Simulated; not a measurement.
**BN (charge +1): single-point calculation**

System: BN (boron nitride), charge +1, multiplicity 2.
Method: wB97M-V/6-31G, UKS.

The geometry is that of the parent species in another charge or spin state. The geometry comes from this level: PBE0-D4/def2-TZVP.

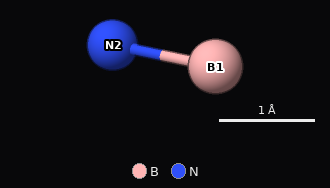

The structure as given in the input (ball-and-stick view, seen at a tilt; atoms are numbered from 1 in the order of the input). Bond lengths as drawn: B–N 1.32 Å.

The input:
```yaml
basis:
  gaussian: {orbitals: 6-31G}
crystal:
  periodic: [false, false, false]
  atoms:
    - {symbol: B, position_ang: [-0.000000, -0.000000, -0.023520]}
    - {symbol: N, position_ang: [0.000000, 0.000000, 1.291950]}
total_charge: 1
magnetization: {spin_polarized: true, initial_magnetization: 1}
hamiltonian: {xc: {name: wB97M-V}}
accuracy: high
```

Launched with:
```bash
dft run job.yaml --threads 1 --pin off --max-ram 3480MiB --events-out events.jsonl --progress --plain --runs-dir runs
```

Output:
```
Functional definition: wB97M-V
  name "wB97M-V"
  parameter omega = 0.3/bohr
  parameter cx = 0.15
  parameter cx01 = 1.007
  parameter cx10 = 0.259
  parameter css00 = 0.443
  parameter css04 = -1.437
  parameter css10 = -4.535
  parameter css20 = -3.390
  parameter css43 = 4.278
  parameter cos00 = 1.000
  parameter cos10 = 1.358
  parameter cos20 = 2.924
  parameter cos21 = -8.812
  parameter cos60 = -1.390
  parameter cos61 = 9.142
  parameter b = 6.0
  parameter c = 0.01
  gx(w, u) = 1 - cx + cx01*u + cx10*w
  gss(w, u) = css00 + css04*u^4 + css10*w + css20*w^2 + css43*w^4*u^3
  gos(w, u) = cos00 + cos10*w + (cos20 + cos21*u)*w^2 + (cos60 + cos61*u)*w^6
  exchange = spin_sum(e_x_unif_sr(omega)*gx(b97_w, b97_u_x)) + cx*exact_x_sr(omega) + exact_x_lr(omega)
  correlation = spin_sum(e_c_pw_mod_same_spin*gss(b97_w, b97_u_same))
      + integral(e_c_pw_mod_opposite_spin*gos(b97_w_opposite, b97_u_opposite)) + vv10(b, c)
417 factors; integrals over basis functions are off by at most 3.2e-9 eV
138 factors; integrals over basis functions are off by at most 1.8e-9 eV
mean field evaluation 1: about -2133.2949 eV, gradient 4.9e1 eV
mean field evaluation 2: about -2068.4279 eV, gradient 1.1e2 eV
mean field evaluation 4: about -2147.2403 eV, gradient 8.4e-1 eV
mean field evaluation 8: about -2147.2610 eV, gradient 3.0e-1 eV
mean field evaluation 16: about -2147.3948 eV, gradient 1.2e-2 eV
mean field evaluation 32: about -2147.2411 eV, gradient 4.1e0 eV
mean field evaluation 64: about -2147.4186 eV, gradient 2.9e-1 eV
mean field evaluation 96: about -2147.4823 eV, gradient 1.6e-8 eV
mean field -2147.48227658 eV, -78.9185180487 hartree, gradient 1.6e-8 eV, S^2 1.520841; 8 other end points of the search recorded, 0 dependent functions left out
reference -2147.48227868 eV, -78.9185181256 hartree; 6, 5 occupied and 12, 13 virtual orbitals, 417 factors
Total energy: -2147.48227868 eV, -78.9185181256 hartree
```

Summary:

| quantity | value |
| --- | --- |
| outcome | converged |
| total energy | −78.918518 hartree |
| basis functions | 18 |
| ⟨S²⟩ | 1.521 |
| SCF solution under orbital rotations | stable |
| hardware | 1 thread of Intel Xeon (Granite Rapids), 64 GiB of memory available, shared host |
| wall time | 11 s |
| peak memory | 0.27 GiB |

Notes:

⟨S²⟩ is 1.52 against 0.75 for a pure state: the solution is spin-contaminated.
